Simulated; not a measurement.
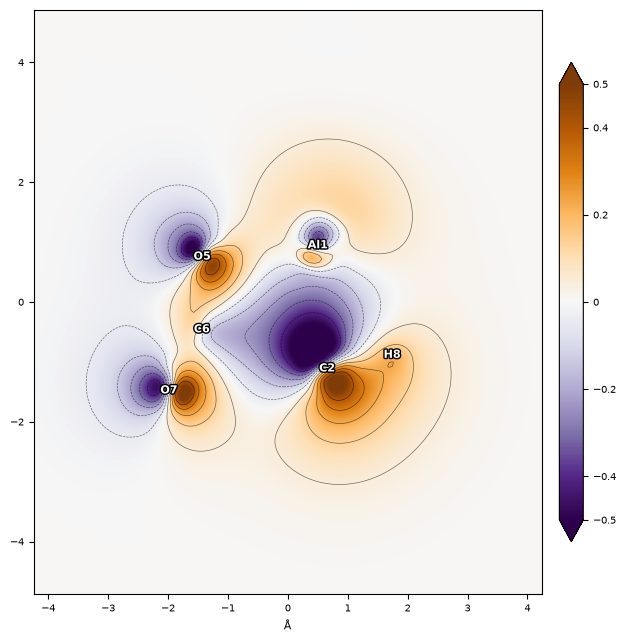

Figure 1: C₄H₉AlO₂. The HOMO−1 on the plane of atoms O5, C6 and O7 (values in Å⁻³ᐟ²; the overall sign is arbitrary).

A transition-state structure; geometry: PBE0-D4/def2-TZVP.

Theory: RKS PBE0-D4/def2-TZVPP.

```yaml
atoms:
  - { symbol: Al, position_ang: [-0.3655, 0.1437, 0.0291] }
  - { symbol: C, position_ang: [1.4412, -0.8414, -0.1674] }
  - { symbol: C, position_ang: [-1.2655, 0.3270, -1.6920] }
  - { symbol: C, position_ang: [-1.2496, -0.3220, 1.7046] }
  - { symbol: O, position_ang: [0.6278, 1.7919, 0.3394] }
  - { symbol: C, position_ang: [1.7303, 1.2924, 0.2390] }
  - { symbol: O, position_ang: [2.8871, 1.3621, 0.2471] }
  - { symbol: H, position_ang: [0.7771, -1.7134, -0.3311] }
  - { symbol: H, position_ang: [2.0629, -1.1036, 0.6870] }
  - { symbol: H, position_ang: [2.0550, -0.7690, -1.0637] }
  - { symbol: H, position_ang: [-1.7247, -0.6158, -2.0066] }
  - { symbol: H, position_ang: [-0.5848, 0.6376, -2.4901] }
  - { symbol: H, position_ang: [-2.0697, 1.0682, -1.6423] }
  - { symbol: H, position_ang: [-0.5620, -0.3228, 2.5553] }
  - { symbol: H, position_ang: [-2.0554, 0.3817, 1.9371] }
  - { symbol: H, position_ang: [-1.7045, -1.3167, 1.6548] }
```

> Describe this orbital and give its energy.

By Hirshfeld shares it lies mainly on C2 (about 35 %), Al1 (about 15 %), C3 (about 10 %), C4 (about 10 %), O7 (about 5 %) and O5 (about 5 %). Its energy is −8.00 eV.

Cost: the PBE0-D4/def2-TZVPP run behind this (16 atoms in its input) took 2.5 s (wall time) on one NVIDIA H100 GPU, with 4 threads of AMD EPYC 7R13. The command was `dft run in.yaml --threads 4 --pin off --events-out ev --progress --plain --max-ram 46080MiB --backend cuda --devices 0, --max-vram 37GiB`. The host and GPU were shared with other jobs. The program was a development build.
